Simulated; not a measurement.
Cl2FGa···CH4

```yaml
atoms:
  - { symbol: Ga, position_ang: [-0.0606, -0.5682, -0.5179] }
  - { symbol: C, position_ang: [-0.0421, -0.2239, 2.5843] }
  - { symbol: H, position_ang: [-0.9612, -0.0774, 3.1682] }
  - { symbol: H, position_ang: [0.8301, -0.2657, 3.2512] }
  - { symbol: H, position_ang: [0.0822, 0.6364, 1.9068] }
  - { symbol: Cl, position_ang: [1.8769, 0.2587, -0.8488] }
  - { symbol: Cl, position_ang: [-1.8647, 0.5171, -0.8539] }
  - { symbol: F, position_ang: [-0.1781, -2.2731, -0.1453] }
  - { symbol: H, position_ang: [-0.1147, -1.1782, 2.0399] }
```

All numbers below come from RKS B3LYP/def2-SVP.

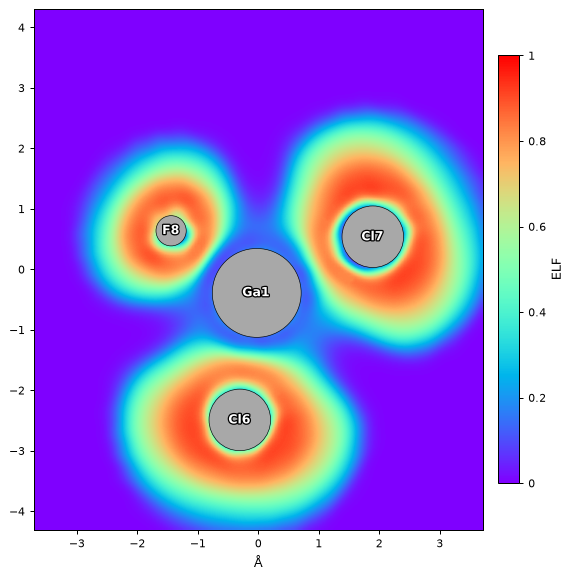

Figure 1. Electron localisation function on the plane of atoms Cl7, Ga1 and F8. Grey discs cover the atomic cores.

Question: Interpret the plot.

Answer: The section cuts through Ga, Cl and F sites.
Ga–F (1.75 Å): the ELF peaks at about 0.85 in the valence shell of F, 0.6 Å from its nucleus, and is about 0.15 at the midpoint.
Ga–Cl (2.13 Å): the ELF peaks at about 0.80 in the valence shell of Cl, 0.8 Å from its nucleus, and is about 0.55 at the midpoint.
The ELF also peaks beside Cl6, Cl7 and F8, away from the bonds: lone-pair regions.

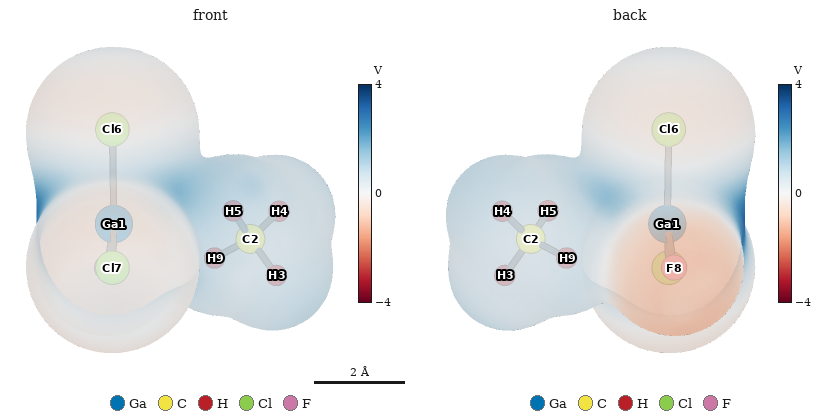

Figure 2. The molecular electrostatic potential painted on the density surface at 0.002 e/bohr³, seen from the front and from behind; red is negative and blue positive.

Question: Which sites attract a positive test charge, and which a negative one?

Answer: A positive charge is drawn to the negative regions and a negative charge to the positive ones. The most negative region (about −1.1 V, or −25 kcal/mol for a unit charge) lies over F8, the most positive (about +3.0 V, or +69 kcal/mol for a unit charge) over Ga1.

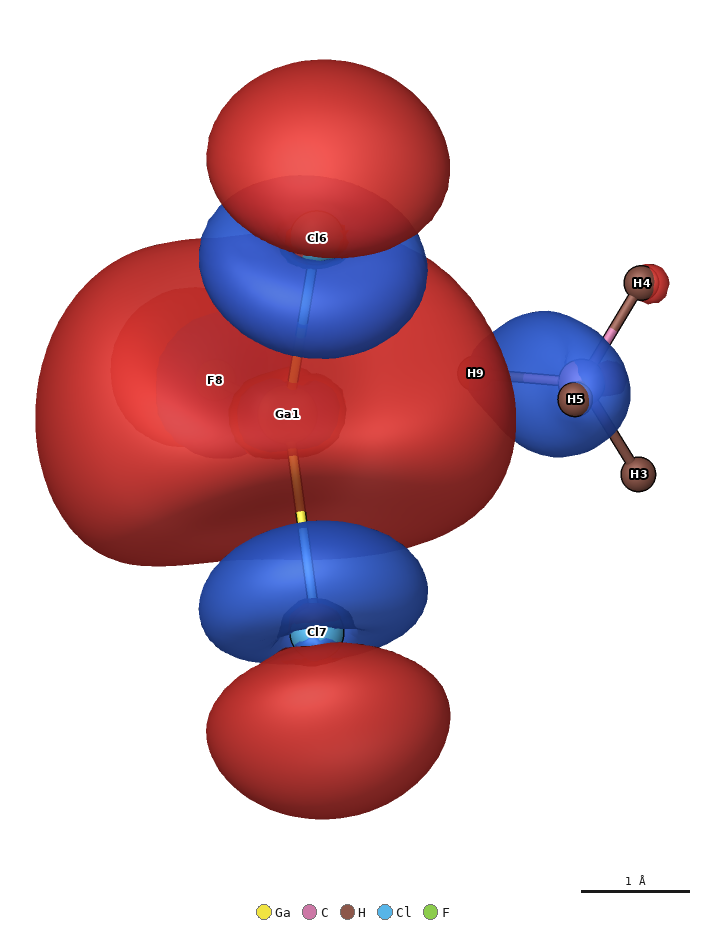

Figure 3. The LUMO at ±0.06 Å⁻³ᐟ² (red and blue are the two phases), seen at a tilt.

Question: Describe this orbital and give its energy.

Answer: It lies mainly on Ga1 (about 45 %), Cl6 (about 20 %), Cl7 (about 20 %) and F8 (about 10 %). Its energy is −2.08 eV.

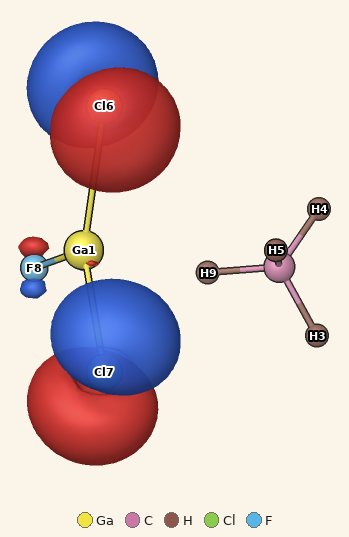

Figure 4. One frontier orbital at ±0.15 Å⁻³ᐟ² (red and blue are the two phases), seen at a tilt.

Question: Which orbital is it: HOMO or LUMO?

Answer: The HOMO, at −9.06 eV. It lies mainly on Cl6 (about 45 %) and Cl7 (about 45 %); largely a combination of lone pairs on Cl6 and Cl7.

Cost: the B3LYP/def2-SVP relaxation behind this (9 atoms in its input) took 15 s on 4 threads of Intel Xeon Platinum 8488C (Sapphire Rapids), with a peak memory of 0.32 GiB. Launch command: `dft run input.yaml --threads 4 --pin off --max-ram 5120MiB --backend cpu --events-out ev --progress --plain --runs-dir out`. The host was shared, and the program was a development build.
